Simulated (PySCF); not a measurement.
# Geometry relaxation of C2HCl2Si (charge +1) (part 1 of 3)

- system: C2HCl2Si, charge +1
- method: HF/6-31G*, RHF (PySCF 2.14.0)

The atoms were displaced at random from an optimised geometry. The geometry is that of the parent species in another charge or spin state.

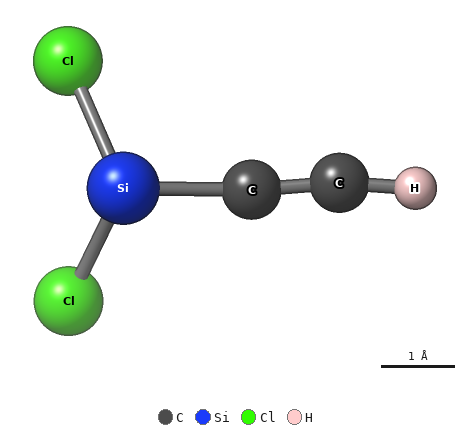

Fig. 1: The starting structure (ball-and-stick view, seen at an oblique angle).

Input file (calc.py):
```python
from pyscf import gto, scf, symm
from pyscf.hessian import thermo
from pyscf.geomopt.geometric_solver import kernel as optimise

molecule = gto.Mole()
molecule.atom = [
    ('C', (1.303157, 0.445686, 1.141008)),
    ('C', (0.545119, 0.108501, 0.243373)),
    ('Si', (-0.460564, -0.606034, -1.052634)),
    ('Cl', (-1.917279, -1.830227, -0.220968)),
    ('Cl', (-1.411696, 0.941196, -2.031686)),
    ('H', (2.026889, 0.837715, 1.807082)),
]
molecule.basis = '6-31g*'
molecule.charge = 1
molecule.verbose = 3
molecule.max_memory = 1860
molecule.build()

mf = scf.RHF(molecule)
mf.conv_tol = 1e-10
mf = mf.newton()
converged, mol_eq = optimise(mf, maxsteps=80)
print('converged:', converged)
print(mol_eq.tostring())

mf.reset(mol_eq)
molecule = mol_eq
mf.kernel()
energy = mf.e_tot
print('Final energy', energy)
hess = mf.Hessian().kernel()
modes = thermo.harmonic_analysis(molecule, hess)
thermo.dump_normal_mode(molecule, modes)
symm.geom.TOLERANCE = 1e-3  # for the symmetry number
th = thermo.thermo(mf, modes['freq_au'], 298.15, 101325)
thermo.dump_thermo(molecule, th)
```

Run as:
```bash
OMP_NUM_THREADS=1 python calc.py
```

Output:
```
[file] SyntaxWarning: invalid escape sequence '\W'
  S = {(paw_set(r)[0], bool(re.search(r"spin_orbit\W+true|paw_fr", str((r.get("files") or {}).get("input") or "")) or re.search("(?i)spin.orbit\W+(value\W+)?(true|yes)|value\W+spin-orbit", json.dumps(r.get("inputs"), default=str)))) for r in records}

#|     Arguments passed to driver run_optimizer():      |#
customengine              <pyscf.geomopt.geometric_solver.PySCFEngine object>
maxiter                   80
----------------------------------------------------------
Custom engine selected.
Bonds will be generated from interatomic distances less than 1.20 times sum of covalent radii
18 internal coordinates being used (instead of 18 Cartesians)
Internal coordinate system (atoms numbered from 1):
Distance 1-2
Distance 1-6
Distance 2-3
Distance 3-4
Distance 3-5
Angle 2-3-4
Angle 2-3-5
Angle 4-3-5
LinearAngleX 2-1-6
LinearAngleY 2-1-6
LinearAngleX 1-2-3
LinearAngleY 1-2-3
Translation-X 1-6
Translation-Y 1-6
Translation-Z 1-6
Rotation-A 1-6
Rotation-B 1-6
Rotation-C 1-6
<class 'geometric.internal.Distance'> : 5
<class 'geometric.internal.Angle'> : 3
<class 'geometric.internal.LinearAngle'> : 4
<class 'geometric.internal.TranslationX'> : 1
<class 'geometric.internal.TranslationY'> : 1
<class 'geometric.internal.TranslationZ'> : 1
<class 'geometric.internal.RotationA'> : 1
<class 'geometric.internal.RotationB'> : 1
<class 'geometric.internal.RotationC'> : 1
> ===== Optimization Info: ====
> Job type: Energy minimization
> Maximum number of optimization cycles: 80
> Initial / maximum trust radius (Angstrom): 0.100 / 0.300
> Convergence Criteria:
> Will converge when all 5 criteria are reached:
>  |Delta-E| < 1.00e-06
>  RMS-Grad  < 3.00e-04
>  Max-Grad  < 4.50e-04
>  RMS-Disp  < 1.20e-03
>  Max-Disp  < 1.80e-03
> === End Optimization Info ===

Geometry optimization cycle 1
Cartesian coordinates (Angstrom)
 Atom        New coordinates             dX        dY        dZ
   C   1.303157   0.445686   1.141008    0.000000  0.000000  0.000000
   C   0.545119   0.108501   0.243373    0.000000  0.000000  0.000000
  Si  -0.460564  -0.606034  -1.052634    0.000000  0.000000  0.000000
  Cl  -1.917279  -1.830227  -0.220968    0.000000  0.000000  0.000000
  Cl  -1.411696   0.941196  -2.031686    0.000000  0.000000  0.000000
   H   2.026889   0.837715   1.807082    0.000000  0.000000  0.000000

WARN: Mole.unit (angstrom) is changed to Bohr

converged SCF energy = -1283.87213082372
--------------- SecondOrderRHF_Scanner gradients ---------------
         x                y                z
0 C     0.0243169448     0.0103416931     0.0482449523
1 C    -0.0371437768     0.0124315194    -0.0130713292
2 Si     0.0727850878    -0.0502172919    -0.0579186964
3 Cl    -0.0364737534    -0.0067817739     0.0284660712
4 Cl    -0.0252457274     0.0344878850     0.0033804116
5 H     0.0017612250    -0.0002620317    -0.0091014095
----------------------------------------------
cycle 1: E = -1283.87213082  dE = -1283.87  norm(grad) = 0.141477
Step    0 : Gradient = 5.776e-02/1.057e-01 (rms/max) Energy = -1283.8721308237
Hessian Eigenvalues: 5.00000e-02 5.00000e-02 5.00000e-02 ... 2.82464e-01 3.86778e-01 9.43631e-01

Geometry optimization cycle 2
Cartesian coordinates (Angstrom)
 Atom        New coordinates             dX        dY        dZ
   C   1.333638   0.448225   1.146812    0.030481  0.002539  0.005804
   C   0.527744   0.148659   0.301120   -0.017375  0.040158  0.057747
  Si  -0.565953  -0.506987  -0.935281   -0.105389  0.099047  0.117353
  Cl  -1.905405  -1.915700  -0.278732    0.011874 -0.085473 -0.057764
  Cl  -1.397238   0.914216  -2.142821    0.014458 -0.026980 -0.111135
   H   2.092840   0.808424   1.795077    0.065951 -0.029291 -0.012005
converged SCF energy = -1283.9029054047
--------------- SecondOrderRHF_Scanner gradients ---------------
         x                y                z
0 C     0.0064781048    -0.0013598240     0.0211419407
1 C    -0.0117316162     0.0172177787     0.0065190083
2 Si     0.0567434480    -0.0316863621    -0.0336702914
3 Cl    -0.0322154918    -0.0165461197     0.0211332564
4 Cl    -0.0211153820     0.0310012875    -0.0084764614
5 H     0.0018409372     0.0013732396    -0.0066474527
----------------------------------------------
cycle 2: E = -1283.9029054  dE = -0.0307746  norm(grad) = 0.0980377
Step    1 : Displace = 1.083e-01/1.862e-01 (rms/max) Trust = 1.000e-01 (=) Grad = 4.002e-02/7.320e-02 (rms/max) E (change) = -1283.9029054047 (-3.077e-02) Quality = 1.103
Hessian Eigenvalues: 4.99990e-02 5.00000e-02 5.00000e-02 ... 2.83268e-01 3.87547e-01 1.09324e+00

Geometry optimization cycle 3
Cartesian coordinates (Angstrom)
 Atom        New coordinates             dX        dY        dZ
   C   1.357100   0.451757   1.152218    0.023461  0.003532  0.005406
   C   0.484826   0.199427   0.365902   -0.042918  0.050768  0.064783
  Si  -0.719851  -0.380002  -0.787486   -0.153898  0.126985  0.147795
  Cl  -1.858161  -2.002617  -0.353641    0.047244 -0.086917 -0.074909
  Cl  -1.347314   0.863544  -2.252209    0.049924 -0.050672 -0.109388
   H   2.169027   0.764728   1.761391    0.076187 -0.043696 -0.033686
converged SCF energy = -1283.92492667488
--------------- SecondOrderRHF_Scanner gradients ---------------
         x                y                z
0 C     0.0022184524    -0.0047919001     0.0125926485
1 C     0.0019531319     0.0132020549     0.0062259473
2 Si     0.0297343593    -0.0087485962    -0.0059219787
3 Cl    -0.0227007700    -0.0248385790     0.0111323778
4 Cl    -0.0123439285     0.0230905834    -0.0188048289
5 H     0.0011387549     0.0020864369    -0.0052241660
----------------------------------------------
cycle 3: E = -1283.92492667  dE = -0.0220213  norm(grad) = 0.0610524
Step    2 : Displace = 1.367e-01/2.488e-01 (rms/max) Trust = 1.414e-01 (+) Grad = 2.492e-02/3.544e-02 (rms/max) E (change) = -1283.9249266749 (-2.202e-02) Quality = 1.003
Hessian Eigenvalues: 4.99982e-02 5.00000e-02 5.00000e-02 ... 2.82940e-01 3.87479e-01 1.10291e+00

Geometry optimization cycle 4
Cartesian coordinates (Angstrom)
 Atom        New coordinates             dX        dY        dZ
   C   1.369827   0.454042   1.155593    0.012728  0.002285  0.003375
   C   0.454680   0.231779   0.406483   -0.030146  0.032352  0.040581
  Si  -0.818967  -0.299965  -0.694708   -0.099116  0.080037  0.092779
  Cl  -1.824993  -2.056413  -0.400353    0.033168 -0.053795 -0.046712
  Cl  -1.311878   0.831034  -2.318511    0.035436 -0.032511 -0.066303
   H   2.216957   0.736360   1.737671    0.047930 -0.028369 -0.023720
converged SCF energy = -1283.92571658778
--------------- SecondOrderRHF_Scanner gradients ---------------
         x                y                z
0 C     0.0051216167    -0.0048419031     0.0131234037
1 C     0.0042607717     0.0087816593     0.0002899893
2 Si     0.0169728863     0.0065435574     0.0146620868
3 Cl    -0.0204013634    -0.0359594497     0.0060465009
4 Cl    -0.0088061312     0.0224292761    -0.0311663912
5 H     0.0028522199     0.0030468601    -0.0029555894
----------------------------------------------
cycle 4: E = -1283.92571659  dE = -0.000789913  norm(grad) = 0.0647078
Step    3 : Displace = 8.676e-02/1.581e-01 (rms/max) Trust = 2.000e-01 (+) Grad = 2.642e-02/4.178e-02 (rms/max) E (change) = -1283.9257165878 (-7.899e-04) Quality = 1.219
Hessian Eigenvalues: 3.21764e-02 5.00000e-02 5.00000e-02 ... 3.84525e-01 1.08165e+00 1.55561e+00
Inverse iteration for Cartesians failed
Internal coordinate system may have changed
-- Added: --
Out-of-Plane 3-2-4-5
-- Deleted: --
Angle 2-3-4
Refreshing coordinate system and resetting rotations
Updating Hessian using 3 steps from history
Skipping optimization step
Hessian Eigenvalues: 7.08622e-03 5.00000e-02 5.00000e-02 ... 3.32845e-01 3.86991e-01 8.92415e-01

Geometry optimization cycle 5
Cartesian coordinates (Angstrom)
 Atom        New coordinates             dX        dY        dZ
   C   1.264331   0.336116   1.095559   -0.105496 -0.117926 -0.060034
   C   0.389893   0.230979   0.336790   -0.064787 -0.000800 -0.069693
  Si  -0.864976  -0.097599  -0.787819   -0.046009  0.202366 -0.093111
  Cl  -1.361718  -1.838946  -0.111136    0.463275  0.217467  0.289216
  Cl  -1.413914   0.777953  -2.425548   -0.102036 -0.053081 -0.107037
   H   2.072010   0.488333   1.778330   -0.144947 -0.248026  0.040658
converged SCF energy = -1283.9085454966
--------------- SecondOrderRHF_Scanner gradients ---------------
         x                y                z
0 C    -0.0707782129    -0.0155426126    -0.0599026786
1 C     0.0412963723    -0.0258954993     0.0527755865
2 Si    -0.0088816537     0.0133780408    -0.0063995988
3 Cl     0.0310567769     0.0269004636     0.0108038760
4 Cl     0.0032747438    -0.0027446978     0.0006213888
5 H     0.0040319736     0.0039043053     0.0021014262
----------------------------------------------
cycle 5: E = -1283.9085455  dE = 0.0171711  norm(grad) = 0.127118
Step    4 : Displace = 3.011e-01/5.880e-01 (rms/max) Trust = 2.828e-01 (+) Grad = 5.190e-02/9.402e-02 (rms/max) E (change) = -1283.9085454966 (+1.717e-02) Quality = -1.065
Rejecting step - quality is lower than -1.0
Hessian Eigenvalues: 7.08622e-03 5.00000e-02 5.00000e-02 ... 3.32845e-01 3.86991e-01 8.92415e-01

Geometry optimization cycle 6
Cartesian coordinates (Angstrom)
 Atom        New coordinates             dX        dY        dZ
   C   1.313562   0.395648   1.117767    0.049231  0.059532  0.022208
   C   0.425304   0.228488   0.360930    0.035412 -0.002492  0.024140
  Si  -0.830603  -0.198522  -0.751907    0.034372 -0.100923  0.035912
  Cl  -1.591296  -1.939567  -0.247965   -0.229578 -0.100621 -0.136828
  Cl  -1.365179   0.801214  -2.358018    0.048735  0.023261  0.067531
   H   2.133838   0.609576   1.765367    0.061828  0.121243 -0.012962
converged SCF energy = -1283.92841891709
--------------- SecondOrderRHF_Scanner gradients ---------------
         x                y                z
0 C    -0.0379512467    -0.0133050578    -0.0279871287
1 C     0.0261123479    -0.0038230419     0.0283318063
2 Si     0.0025829183     0.0115018667    -0.0003557262
3 Cl     0.0078925487    -0.0024122862     0.0092393257
4 Cl    -0.0017413623     0.0047749380    -0.0090036909
5 H     0.0031047940     0.0032635810    -0.0002245862
----------------------------------------------
cycle 6: E = -1283.92841892  dE = -0.0198734  norm(grad) = 0.0657234
Step    5 : Displace = 1.556e-01/3.025e-01 (rms/max) Trust = 1.414e-01 (x) Grad = 2.683e-02/4.900e-02 (rms/max) E (change) = -1283.9284189171 (-2.702e-03) Quality = 0.238
Hessian Eigenvalues: 2.12711e-02 5.00000e-02 5.00000e-02 ... 3.71192e-01 3.86803e-01 9.90856e-01

Geometry optimization cycle 7
Cartesian coordinates (Angstrom)
 Atom        New coordinates             dX        dY        dZ
   C   1.340705   0.428997   1.119526    0.027143  0.033349  0.001759
   C   0.439865   0.222377   0.364184    0.014560 -0.006111  0.003254
  Si  -0.818779  -0.252308  -0.728719    0.011824 -0.053786  0.023188
  Cl  -1.694439  -1.957746  -0.330358   -0.103143 -0.018179 -0.082393
  Cl  -1.338415   0.788573  -2.299514    0.026764 -0.012641  0.058504
   H   2.156690   0.666944   1.761056    0.022852  0.057368 -0.004311
converged SCF energy = -1283.93298777362
--------------- SecondOrderRHF_Scanner gradients ---------------
         x                y                z
0 C    -0.0089343683    -0.0068693798    -0.0040334344
1 C     0.0020792858    -0.0010845528     0.0039217775
2 Si     0.0024056905     0.0058682268    -0.0008386284
3 Cl     0.0032699457    -0.0006829245     0.0036801235
4 Cl    -0.0002582949     0.0006467154    -0.0017643381
5 H     0.0014377412     0.0021219149    -0.0009655002
----------------------------------------------
cycle 7: E = -1283.93298777  dE = -0.00456886  norm(grad) = 0.0155206
Step    6 : Displace = 7.253e-02/1.341e-01 (rms/max) Trust = 7.071e-02 (-) Grad = 6.336e-03/1.197e-02 (rms/max) E (change) = -1283.9329877736 (-4.569e-03) Quality = 0.783
Hessian Eigenvalues: 4.22535e-02 5.00000e-02 5.00000e-02 ... 3.86637e-01 4.52084e-01 9.22719e-01

Geometry optimization cycle 8
Cartesian coordinates (Angstrom)
 Atom        New coordinates             dX        dY        dZ
   C   1.364112   0.459005   1.114680    0.023407  0.030008 -0.004846
   C   0.456340   0.215304   0.371751    0.016475 -0.007073  0.007567
  Si  -0.821946  -0.288365  -0.702879   -0.003167 -0.036057  0.025840
  Cl  -1.768626  -1.976938  -0.392069   -0.074187 -0.019192 -0.061711
  Cl  -1.317174   0.782243  -2.265856    0.021241 -0.006330  0.033658
   H   2.172920   0.705589   1.760547    0.016231  0.038645 -0.000509
converged SCF energy = -1283.93396638453
--------------- SecondOrderRHF_Scanner gradients ---------------
         x                y                z
0 C     0.0007017083    -0.0025995842     0.0017399366
1 C     0.0006226503     0.0027507173    -0.0001333641
2 Si    -0.0003981100     0.0011343588     0.0004544946
3 Cl    -0.0009137147    -0.0026645490     0.0002656924
4 Cl    -0.0003435563     0.0006141987    -0.0018909344
5 H     0.0003310223     0.0007648584    -0.0004358251
----------------------------------------------
cycle 8: E = -1283.93396638  dE = -0.000978611  norm(grad) = 0.00573255
Step    7 : Displace = 5.305e-02/9.893e-02 (rms/max) Trust = 1.000e-01 (+) Grad = 2.340e-03/3.206e-03 (rms/max) E (change) = -1283.9339663845 (-9.786e-04) Quality = 1.045
Hessian Eigenvalues: 4.23199e-02 4.99999e-02 5.00000e-02 ... 3.86819e-01 4.62369e-01 9.30851e-01

Geometry optimization cycle 9
Cartesian coordinates (Angstrom)
 Atom        New coordinates             dX        dY        dZ
   C   1.356116   0.474811   1.089119   -0.007997  0.015806 -0.025562
   C   0.472712   0.188422   0.353807    0.016372 -0.026881 -0.017944
  Si  -0.784001  -0.331715  -0.709564    0.037945 -0.043350 -0.006686
  Cl  -1.793293  -1.937135  -0.410598   -0.024667  0.039803 -0.018529
  Cl  -1.304889   0.772925  -2.198870    0.012285 -0.009318  0.066986
   H   2.138981   0.729529   1.762281   -0.033939  0.023941  0.001734
converged SCF energy = -1283.9320261411
--------------- SecondOrderRHF_Scanner gradients ---------------
         x                y                z
0 C    -0.0225354610    -0.0077395276    -0.0204857972
1 C     0.0139549362     0.0086978359     0.0127600932
2 Si    -0.0034689566    -0.0089549931    -0.0037020172
3 Cl     0.0089122863     0.0194542640    -0.0046819245
4 Cl     0.0035444230    -0.0107485442     0.0154834702
5 H    -0.0004072281    -0.0007090351     0.0006261756
----------------------------------------------
cycle 9: E = -1283.93202614  dE = 0.00194024  norm(grad) = 0.0487367
Step    8 : Displace = 4.933e-02/6.987e-02 (rms/max) Trust = 1.414e-01 (+) Grad = 1.990e-02/3.142e-02 (rms/max) E (change) = -1283.9320261411 (+1.940e-03) Quality = -4.726
Rejecting step - quality is lower than -1.0
Hessian Eigenvalues: 4.23199e-02 4.99999e-02 5.00000e-02 ... 3.86819e-01 4.62369e-01 9.30851e-01

Geometry optimization cycle 10
Cartesian coordinates (Angstrom)
 Atom        New coordinates             dX        dY        dZ
   C   1.360857   0.467560   1.101423    0.004741 -0.007250  0.012304
   C   0.465416   0.198645   0.362980   -0.007296  0.010222  0.009173
  Si  -0.802564  -0.312027  -0.705275   -0.018564  0.019688  0.004289
  Cl  -1.785271  -1.958162  -0.402704    0.008022 -0.021027  0.007894
  Cl  -1.309413   0.779759  -2.230366   -0.004524  0.006834 -0.031496
   H   2.156601   0.721063   1.760117    0.017620 -0.008466 -0.002164
converged SCF energy = -1283.93372831171
--------------- SecondOrderRHF_Scanner gradients ---------------
         x                y                z
0 C    -0.0105731686    -0.0047324729    -0.0089490917
1 C     0.0069050857     0.0053514731     0.0058142126
2 Si    -0.0008202050    -0.0038390014    -0.0011040419
3 Cl     0.0032097714     0.0075893348    -0.0020524974
4 Cl     0.0013557903    -0.0043971577     0.0062489735
5 H    -0.0000772738     0.0000278241     0.0000424450
----------------------------------------------
cycle 10: E = -1283.93372831  dE = -0.00170217  norm(grad) = 0.0217571
Step    9 : Displace = 2.649e-02/3.685e-02 (rms/max) Trust = 2.467e-02 (x) Grad = 8.882e-03/1.464e-02 (rms/max) E (change) = -1283.9337283117 (+2.381e-04) Quality = -0.766
Hessian Eigenvalues: 4.99547e-02 4.99999e-02 5.00000e-02 ... 3.86900e-01 5.00866e-01 1.07755e+00

Geometry optimization cycle 11
Cartesian coordinates (Angstrom)
 Atom        New coordinates             dX        dY        dZ
   C   1.366027   0.466709   1.106823    0.005170 -0.000851  0.005400
   C   0.463909   0.196339   0.366496   -0.001507 -0.002305  0.003516
  Si  -0.812820  -0.304712  -0.704870   -0.010255  0.007316  0.000405
  Cl  -1.785304  -1.971826  -0.397130   -0.000033 -0.013664  0.005574
  Cl  -1.310665   0.788782  -2.246848   -0.001252  0.009023 -0.016482
   H   2.164478   0.721545   1.761703    0.007877  0.000481  0.001586
converged SCF energy = -1283.93410887483
--------------- SecondOrderRHF_Scanner gradients ---------------
         x                y                z
0 C     0.0010693260    -0.0012362328     0.0008377156
1 C    -0.0013678542     0.0020130051    -0.0011544402
2 Si     0.0003558482    -0.0011857853     0.0004647318
3 Cl     0.0000583566     0.0004666920    -0.0002830673
4 Cl     0.0000257241    -0.0001940518     0.0002668209
5 H    -0.0001414006     0.0001363727    -0.0001317608
----------------------------------------------
cycle 11: E = -1283.93410887  dE = -0.000380563  norm(grad) = 0.00358398
Step   10 : Displace = 1.204e-02/1.892e-02 (rms/max) Trust = 1.233e-02 (-) Grad = 1.463e-03/2.694e-03 (rms/max) E (change) = -1283.9341088748 (-3.806e-04) Quality = 1.054
Hessian Eigenvalues: 4.99519e-02 4.99998e-02 5.00000e-02 ... 3.87093e-01 4.70733e-01 1.14449e+00

Geometry optimization cycle 12
Cartesian coordinates (Angstrom)
 Atom        New coordinates             dX        dY        dZ
   C   1.366865   0.468104   1.105814    0.000838  0.001395 -0.001009
   C   0.466788   0.186984   0.367069    0.002879 -0.009355  0.000572
  Si  -0.813065  -0.306831  -0.705309   -0.000245 -0.002120 -0.000440
  Cl  -1.790036  -1.972668  -0.397804   -0.004732 -0.000842 -0.000674
  Cl  -1.308366   0.792752  -2.244616    0.002299  0.003970  0.002233
   H   2.163440   0.728497   1.761021   -0.001039  0.006952 -0.000682
converged SCF energy = -1283.93414469383
```

Time and hardware: the PySCF run behind this (6 atoms in its input) took 6.8 min on one thread of Intel Xeon Platinum 8259CL (Skylake/Cascade Lake). The host was shared, so the time is rough.
